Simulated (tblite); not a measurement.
C5H13NSi2: geometry relaxation (part 1 of 3)

The run: geometry relaxation of C5H13NSi2. Method and program: GFN2-xTB geometry optimisation, gas phase (tblite 0.8.0).

It belongs to a series of runs on one base structure; here: CH2 inserted into a N-C bond.

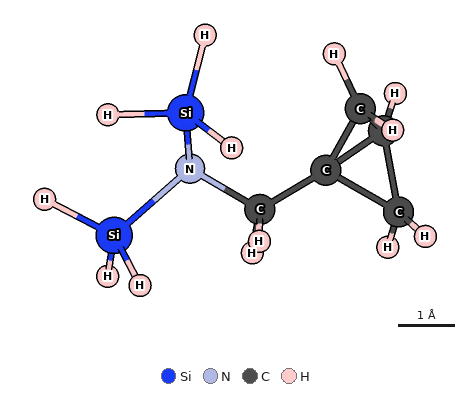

Figure 1. The starting structure (ball-and-stick view, seen at a tilt). Bond lengths as drawn: C–C 1.36 to 1.55 Å, C–H 1.07 to 1.11 Å, C–N 1.45 Å, H–Si 1.45 to 1.48 Å and N–Si 1.81 to 1.82 Å.

Input
```
{"job": {"kind": "relax", "xc": "GFN2-xTB", "basis": "xTB"}, "charge": 0, "multiplicity": 1}
Si     2.471700    -1.422000     0.237700
N      0.968200    -0.507500     0.714300
Si     1.517400     1.213500     0.744500
C     -0.013000    -0.667800    -0.339600
C     -1.255100    -0.071600    -0.191000
C     -1.606000     1.426600    -0.048500
C     -2.518100     0.231300     0.199200
C     -2.449600    -0.520900    -1.078100
H      2.153900    -2.842600     0.363500
H      3.628400    -1.032500     1.033100
H      2.691900    -1.061100    -1.182900
H      0.862200     1.991300     1.784700
H      1.350300     1.791500    -0.588400
H      2.962800     1.211400     1.033800
H     -0.100000    -1.768400    -0.481600
H      0.503700    -0.324400    -1.249400
H     -1.680900     1.958400    -1.004300
H     -1.355700     1.945700     0.872900
H     -3.178200     0.094400     1.035300
H     -2.556000    -1.620800    -1.033200
H     -2.406700    -0.007500    -2.061400
```

The first line tells a small driver script what to run in tblite; the rest is the geometry in Å.

Machine: 1 CPU thread, shared host.

Launch command:
```bash
OMP_NUM_THREADS=1 python <driver script> task.json out
```

Log
```
step      E/eV     max force
  0    -642.76074    4.696
  1    -643.30457    2.032
  2    -643.54175    1.610
  3    -643.64380    0.817
  4    -643.70846    0.616
  5    -643.78511    0.593
  6    -643.84926    0.589
  7    -643.92717    0.809
  8    -643.99586    0.940
  9    -644.06347    0.648
 10    -644.11071    0.419
 11    -644.14982    0.420
 12    -644.18716    0.489
 13    -644.22393    0.510
 14    -644.26218    0.476
 15    -644.29790    0.411
 16    -644.32243    0.339
 17    -644.34056    0.365
 18    -644.36125    0.368
 19    -644.38012    0.299
 20    -644.39331    0.267
 21    -644.40251    0.200
 22    -644.41061    0.237
 23    -644.41902    0.264
 24    -644.42684    0.211
 25    -644.43284    0.215
 26    -644.43780    0.218
 27    -644.44235    0.200
 28    -644.44594    0.190
 29    -644.44855    0.126
 30    -644.45060    0.115
 31    -644.45280    0.094
 32    -644.45465    0.098
 33    -644.45597    0.078
 34    -644.45681    0.086
 35    -644.45767    0.090
 36    -644.45879    0.082
 37    -644.46033    0.092
 38    -644.46222    0.123
 39    -644.46428    0.142
 40    -644.46643    0.164
 41    -644.46887    0.163
 42    -644.47210    0.140
 43    -644.47649    0.168
 44    -644.48137    0.173
 45    -644.48526    0.137
 46    -644.48779    0.138
 47    -644.48983    0.115
 48    -644.49237    0.136
 49    -644.49571    0.154
 50    -644.49914    0.148
 51    -644.50209    0.148
 52    -644.50478    0.135
 53    -644.50779    0.147
 54    -644.51134    0.178
 55    -644.51507    0.158
 56    -644.51868    0.139
 57    -644.52219    0.158
 58    -644.52439    0.181
 59    -644.52836    0.139
 60    -644.53189    0.100
 61    -644.53652    0.117
 62    -644.54034    0.154
 63    -644.54705    0.162
 64    -644.55375    0.233
 65    -644.56043    0.191
 66    -644.56738    0.248
 67    -644.57769    0.251
 68    -644.59092    0.259
 69    -644.60010    0.201
 70    -644.60842    0.230
 71    -644.61587    0.196
 72    -644.62312    0.237
 73    -644.62938    0.236
 74    -644.63670    0.243
 75    -644.64399    0.143
 76    -644.65202    0.161
 77    -644.65684    0.195
 78    -644.66581    0.230
 79    -644.67594    0.233
 80    -644.68907    0.312
 81    -644.70158    0.343
 82    -644.70702    0.536
 83    -644.72564    0.208
 84    -644.73393    0.172
 85    -644.74906    0.279
 86    -644.75411    0.218
 87    -644.75937    0.127
 88    -644.76442    0.173
 89    -644.76665    0.123
 90    -644.76934    0.119
 91    -644.77148    0.104
 92    -644.77223    0.083
 93    -644.77305    0.088
 94    -644.77399    0.076
 95    -644.77442    0.046
 96    -644.77491    0.048
 97    -644.77531    0.056
 98    -644.77561    0.040
 99    -644.77585    0.043
100    -644.77602    0.021
101    -644.77612    0.022
102    -644.77620    0.022
103    -644.77629    0.028
104    -644.77639    0.033
105    -644.77647    0.023
106    -644.77653    0.018
107    -644.77656    0.015
108    -644.77660    0.021
109    -644.77665    0.031
110    -644.77675    0.038
111    -644.77688    0.031
112    -644.77703    0.027
113    -644.77717    0.025
114    -644.77733    0.042
115    -644.77755    0.051
116    -644.77790    0.048
117    -644.77840    0.047
118    -644.77903    0.057
119    -644.77974    0.053
120    -644.78045    0.058
121    -644.78119    0.079
122    -644.78209    0.083
123    -644.78290    0.072
124    -644.78292    0.119
125    -644.78408    0.064
126    -644.78455    0.055
127    -644.78523    0.060
128    -644.78606    0.066
129    -644.78680    0.062
130    -644.78752    0.047
131    -644.78808    0.049
132    -644.78861    0.048
133    -644.78860    0.132
134    -644.78950    0.045
135    -644.78983    0.037
136    -644.79046    0.050
137    -644.79074    0.052
138    -644.79117    0.051
139    -644.79156    0.039
140    -644.79191    0.035
141    -644.79220    0.044
142    -644.79239    0.033
143    -644.79259    0.029
144    -644.79281    0.033
145    -644.79318    0.041
146    -644.79342    0.038
147    -644.79360    0.025
148    -644.79370    0.026
149    -644.79378    0.024
150    -644.79388    0.023
151    -644.79397    0.025
152    -644.79405    0.022
153    -644.79412    0.021
154    -644.79423    0.022
155    -644.79432    0.025
156    -644.79440    0.020
157    -644.79445    0.022
158    -644.79451    0.022
159    -644.79457    0.022
160    -644.79466    0.023
161    -644.79475    0.024
162    -644.79484    0.021
163    -644.79495    0.019
164    -644.79506    0.015
165    -644.79514    0.016
166    -644.79521    0.016
167    -644.79530    0.018
168    -644.79541    0.024
169    -644.79554    0.025
170    -644.79567    0.023
171    -644.79580    0.028
172    -644.79593    0.025
173    -644.79607    0.029
174    -644.79620    0.031
175    -644.79632    0.027
176    -644.79642    0.021
177    -644.79651    0.018
178    -644.79657    0.012
179    -644.79660    0.011
180    -644.79664    0.012
181    -644.79668    0.016
182    -644.79676    0.020
183    -644.79685    0.021
184    -644.79692    0.018
185    -644.79698    0.017
186    -644.79703    0.014
187    -644.79708    0.015
188    -644.79713    0.018
189    -644.79719    0.014
190    -644.79724    0.015
191    -644.79728    0.016
192    -644.79732    0.015
193    -644.79738    0.014
194    -644.79744    0.014
195    -644.79751    0.011
196    -644.79757    0.012
197    -644.79760    0.014
198    -644.79762    0.015
199    -644.79765    0.014
200    -644.79770    0.015
201    -644.79777    0.017
202    -644.79785    0.021
203    -644.79793    0.022
204    -644.79800    0.018
205    -644.79807    0.014
206    -644.79813    0.014
207    -644.79817    0.011
208    -644.79819    0.010
```

Trajectory as extended XYZ (Å, eV, eV/Å), 23 of the 209 frames kept, from step=0 to step=208
```
21
Properties=species:S:1:pos:R:3:forces:R:3 step=0 energy=-642.76074
Si    2.4717   -1.4220    0.2377   -1.0280   0.2170   0.1670
N     0.9682   -0.5075    0.7143    2.3960   1.1090   0.0010
Si    1.5174    1.2135    0.7445    0.0760  -0.6410   0.4280
C    -0.0130   -0.6678   -0.3396    3.3050  -2.8350   0.0390
C    -1.2551   -0.0716   -0.1910    1.4070   1.1870  -1.2840
C    -1.6060    1.4266   -0.0485   -0.8250  -1.4860  -0.8990
C    -2.5181    0.2313    0.1992   -4.2270   1.1770   1.6740
C    -2.4496   -0.5209   -1.0781    1.3510   0.6980  -0.5470
H     2.1539   -2.8426    0.3635   -0.0590   0.0460   0.0180
H     3.6284   -1.0325    1.0331   -0.1330  -0.1290   0.0390
H     2.6919   -1.0611   -1.1829    0.1490  -0.2010   0.1780
H     0.8622    1.9913    1.7847   -0.1560  -0.0990   0.0370
H     1.3503    1.7915   -0.5884   -0.0430   0.0850   0.0160
H     2.9628    1.2114    1.0338   -0.2220   0.2120   0.0410
H    -0.1000   -1.7684   -0.4816   -0.2860   0.1670   0.0360
H     0.5037   -0.3244   -1.2494   -0.5760   0.1200  -0.5260
H    -1.6809    1.9584   -1.0043   -0.2180   0.1780   0.7210
H    -1.3557    1.9457    0.8729    0.2470  -0.0250  -0.6210
H    -3.1782    0.0944    1.0353   -0.0620  -0.1300   0.0810
H    -2.5560   -1.6208   -1.0332   -0.2760   0.9360  -0.3220
H    -2.4067   -0.0075   -2.0614   -0.8210  -0.5850   0.7240
21
Properties=species:S:1:pos:R:3:forces:R:3 step=9 energy=-644.06347
Si    2.5453   -1.4940    0.2222   -0.0250   0.1410   0.0680
N     1.2179   -0.4111    0.5777   -0.1910  -0.0290   0.0930
Si    1.5902    1.2790    0.7887    0.0010   0.1120  -0.0730
C     0.1134   -0.7189   -0.3220   -0.0970   0.2290  -0.1470
C    -1.2055   -0.0138   -0.2709    0.1500   0.0100  -0.6300
C    -1.6862    1.3988   -0.0986    0.0840   0.0980   0.0660
C    -2.5520    0.2126    0.2407   -0.3500   0.2850  -0.0910
C    -2.4044   -0.4472   -1.0970   -0.0190  -0.1340   0.1010
H     2.0815   -2.8841    0.3961    0.0790   0.2550   0.0120
H     3.6451   -1.0996    1.1082   -0.1620  -0.1930  -0.1210
H     2.8309   -1.1992   -1.1969    0.2470  -0.3000   0.0740
H     0.7597    1.9191    1.8307    0.1720  -0.2360  -0.1430
H     1.3309    1.8620   -0.5404    0.0810   0.2170   0.1790
H     3.0217    1.3515    1.1165   -0.2370   0.1080   0.0430
H    -0.0460   -1.7958   -0.3155   -0.2120  -0.1850   0.2060
H     0.4415   -0.4788   -1.3416    0.1910  -0.0730  -0.3010
H    -1.9089    2.0450   -0.9574   -0.0190  -0.3860   0.2200
H    -1.2484    1.9465    0.7287   -0.1600   0.0310  -0.0360
H    -3.2293    0.0142    1.0444    0.2470  -0.0910   0.1780
H    -2.6022   -1.5150   -1.1290    0.0400   0.0150  -0.0140
H    -2.7041    0.0460   -2.0242    0.1800   0.1270   0.3180
21
Properties=species:S:1:pos:R:3:forces:R:3 step=19 energy=-644.38012
Si    2.5541   -1.4799    0.2116    0.2020  -0.2200   0.0040
N     1.2577   -0.3314    0.3938    0.0030  -0.0110   0.0000
Si    1.5827    1.3374    0.7545    0.0090   0.2130  -0.0250
C     0.1092   -0.7205   -0.4198   -0.1580   0.0540  -0.0960
C    -1.1766    0.0500   -0.4320    0.0100   0.0620  -0.0350
C    -1.7201    1.4154   -0.1223    0.1020   0.0330   0.0530
C    -2.4678    0.1738    0.2688   -0.1850   0.1570  -0.0330
C    -2.4515   -0.4076   -1.1083    0.1030  -0.0790  -0.0160
H     2.0105   -2.8192    0.4574   -0.0990   0.0280   0.0280
H     3.6163   -1.2028    1.1695   -0.1020   0.1350   0.0150
H     3.1085   -1.4852   -1.1584   -0.0790   0.0630   0.0920
H     0.7212    1.7463    1.8703   -0.0430  -0.0130  -0.0510
H     1.3761    2.1522   -0.4590   -0.0180  -0.0450   0.1760
H     2.9712    1.5034    1.2051   -0.1170  -0.1410  -0.0990
H    -0.1630   -1.7485   -0.1603    0.0400  -0.1460   0.1280
H     0.4504   -0.7601   -1.4597   -0.0390   0.0410  -0.2930
H    -2.1016    2.0279   -0.9417    0.0570  -0.0780   0.1640
H    -1.2568    1.9854    0.6706    0.0110   0.0390  -0.0390
H    -2.9654   -0.1191    1.1739    0.2320  -0.0160  -0.1180
H    -2.6204   -1.4740   -1.2101    0.0550   0.0140  -0.0040
H    -2.8436    0.1735   -1.9432    0.0170  -0.0900   0.1470
21
Properties=species:S:1:pos:R:3:forces:R:3 step=28 energy=-644.44594
Si    2.5452   -1.4962    0.2294    0.0740  -0.0480  -0.0370
N     1.2697   -0.3149    0.2837   -0.0020   0.0710   0.0550
Si    1.5439    1.3333    0.7391    0.0510   0.1830   0.0000
C     0.1062   -0.7289   -0.4811   -0.0550   0.0630  -0.0280
C    -1.1504    0.0794   -0.4817   -0.0100   0.0330  -0.0120
C    -1.6938    1.4309   -0.1188    0.0160  -0.0250   0.0290
C    -2.4171    0.1762    0.2732   -0.0530   0.0400   0.0110
C    -2.4359   -0.4007   -1.1061   -0.0030  -0.0410   0.0410
H     1.9312   -2.8003    0.5042    0.0180   0.0250   0.0340
H     3.5500   -1.1324    1.2178   -0.0540   0.0030   0.0240
H     3.1410   -1.5263   -1.1156   -0.0080  -0.0380   0.0070
H     0.6710    1.7005    1.8598   -0.0020  -0.0470   0.0190
H     1.3480    2.2469   -0.3923   -0.0560  -0.0310  -0.0020
H     2.9339    1.4357    1.1766   -0.0040  -0.0460   0.0060
H    -0.1616   -1.7362   -0.1347   -0.0780  -0.0560  -0.0640
H     0.3916   -0.8261   -1.5389    0.1110  -0.0350  -0.0880
H    -2.1132    2.0492   -0.9096   -0.0020  -0.0300   0.0390
H    -1.2274    2.0081    0.6663    0.0600  -0.0460  -0.0280
H    -2.7891   -0.1797    1.2111    0.0080   0.0380  -0.0630
H    -2.5702   -1.4718   -1.2059    0.0030   0.0140  -0.0040
H    -2.8817    0.1702   -1.9159   -0.0130  -0.0270   0.0620
21
Properties=species:S:1:pos:R:3:forces:R:3 step=38 energy=-644.46222
Si    2.5375   -1.4908    0.2403   -0.0130   0.0060  -0.0310
N     1.2651   -0.3036    0.2648   -0.0220   0.0020   0.0470
Si    1.5339    1.3432    0.7357   -0.0050   0.0350   0.0160
C     0.1135   -0.7160   -0.5196    0.0270  -0.0460  -0.0500
C    -1.1444    0.0839   -0.5111   -0.0360  -0.0210   0.0060
C    -1.6722    1.4302   -0.1222   -0.0670  -0.0320   0.0140
C    -2.3953    0.1769    0.2779    0.0050   0.0050   0.0150
C    -2.4399   -0.4101   -1.0982   -0.0760   0.0340   0.0650
H     1.9209   -2.7832    0.5460   -0.0110  -0.0380   0.0270
H     3.5045   -1.0990    1.2529    0.0250  -0.0110  -0.0050
H     3.1343   -1.5583   -1.1048    0.0070  -0.0170   0.0630
H     0.6750    1.6713    1.8825    0.0280  -0.0070  -0.0060
H     1.2945    2.2569   -0.3884    0.0100  -0.0280   0.0520
H     2.9281    1.4048    1.1643    0.0010   0.0560  -0.0210
H    -0.1709   -1.7301   -0.1943    0.0680   0.0180  -0.0720
H     0.4292   -0.8012   -1.5733   -0.0300  -0.0050  -0.0240
H    -2.1116    2.0652   -0.8871    0.0070  -0.0220  -0.0070
H    -1.1685    1.9846    0.6563   -0.0190  -0.0050  -0.0320
H    -2.7553   -0.1741    1.2239    0.0750   0.0220  -0.0950
H    -2.5691   -1.4840   -1.1890    0.0130   0.0580   0.0150
H    -2.9181    0.1504   -1.8958    0.0130  -0.0030   0.0230
21
Properties=species:S:1:pos:R:3:forces:R:3 step=47 energy=-644.48983
Si    2.4930   -1.5040    0.3094   -0.0120   0.0130  -0.0260
N     1.2298   -0.3084    0.2432    0.0280   0.0150   0.0100
Si    1.5080    1.3305    0.7558    0.0060   0.0170  -0.0320
C     0.1338   -0.6877   -0.6391    0.0610  -0.0160  -0.0350
C    -1.1496    0.0701   -0.5765   -0.0150  -0.0140   0.0270
C    -1.6386    1.4208   -0.1514   -0.0820  -0.0370   0.0370
C    -2.3479    0.1784    0.2928    0.0790  -0.0620   0.0250
C    -2.4846   -0.4204   -1.0704   -0.0270   0.0060   0.0750
H     1.8867   -2.7842    0.6751   -0.0660  -0.0350   0.0310
H     3.4521   -1.0537    1.3039    0.0160  -0.0130   0.0380
H     3.1313   -1.6515   -1.0069   -0.0010  -0.0060  -0.0020
H     0.7325    1.6142    1.9735   -0.0170  -0.0300  -0.0470
H     1.1986    2.2551   -0.3367   -0.0040   0.0090   0.0100
H     2.9205    1.4708    1.0944    0.0440  -0.0290  -0.0120
H    -0.0990   -1.7450   -0.4425   -0.0590   0.0380   0.0310
H     0.4845   -0.6582   -1.6847    0.0310   0.1090  -0.0210
H    -2.1183    2.0734   -0.8749    0.0020  -0.0400  -0.0440
H    -1.0773    1.9520    0.6025   -0.0380   0.0590  -0.0330
H    -2.6205   -0.1721    1.2651   -0.0080  -0.0120  -0.0310
H    -2.6261   -1.4940   -1.1323    0.0120   0.0210  -0.0270
H    -3.0177    0.1305   -1.8396    0.0490   0.0070   0.0250
```

Timing: the GFN2-xTB geometry optimisation behind this (21 atoms in its input) needed 3.3 s on one thread of Arm Neoverse N1, with a peak memory of 0.18 GiB. The machine was shared, so the time is rough.
